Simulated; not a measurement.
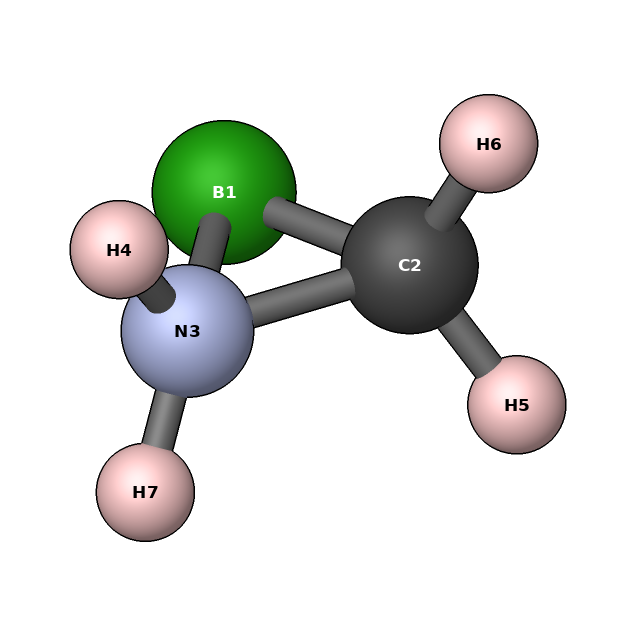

The questions are on Mulliken charges. Computed geometry: PBE0-D4/def2-TZVP optimisation. No frequency run is at hand to confirm it as a minimum. Properties computed with RKS PBE0-D4/def2-TZVP.

**Which atom carries the highest charge (most positive or least negative)?**

H4, H7 (0.26 e).

**And the lowest?**

N3 (−0.31 e).

List the Mulliken charges.

```
atom  value (e)
  B1      −0.30
  C2      −0.18
  N3      −0.31
  H4       0.26
  H5       0.14
  H6       0.14
  H7       0.26
```

Mulliken values depend strongly on the basis set and can even reverse the polarity of a bond.

Timing: the PBE0-D4/def2-TZVP run behind this (7 atoms in its input) took 11 s on 2 threads of Arm Neoverse V1. The host was shared, and the program was a development build.
